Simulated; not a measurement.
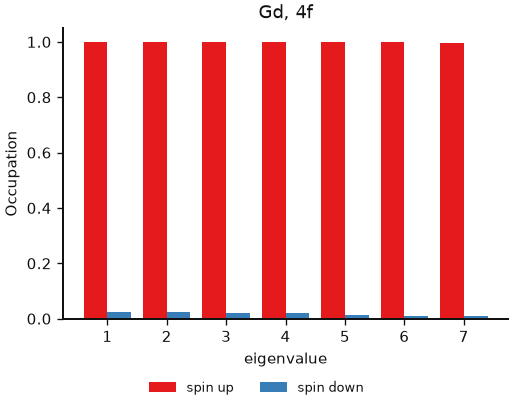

Eigenvalues of the local occupation matrix of the f shell (Löwdin-orthogonalised atomic projectors).

System: GdCu2Si2, space group I4/mmm (No. 139), 5 atoms in the cell.

Method: DFT PBE, scalar-relativistic, plane waves, PAW, spin-polarised, 6×6×6 k mesh, 420 eV cutoff.

How many states of the shell are filled, counting eigenvalues over 0.6?

Answer. Counting eigenvalues over 0.6 as filled, Gd has 7 filled f states (f⁷), 7 up and 0 down; the eigenvalues sum to 7.1.

The run may have settled in a state above the lowest, so this need not be the ground state. The atoms aren't at rest in this cell (largest force 1.4 eV/Å), so the relaxed material can differ. The k mesh is coarse for this system. The cell is at 5 GPa in this functional. Spin-orbit coupling is left out, which matters for Gd. Open shells can settle in several states, and this one need not be the lowest.

Timing: the PBE single point behind this (5 atoms in its input) took 7.9 s (wall time) on 8 threads of Intel Xeon Platinum 8259CL (Skylake/Cascade Lake), with a peak memory of 0.68 GiB. The host was shared, so the time is rough. The program was a development build.
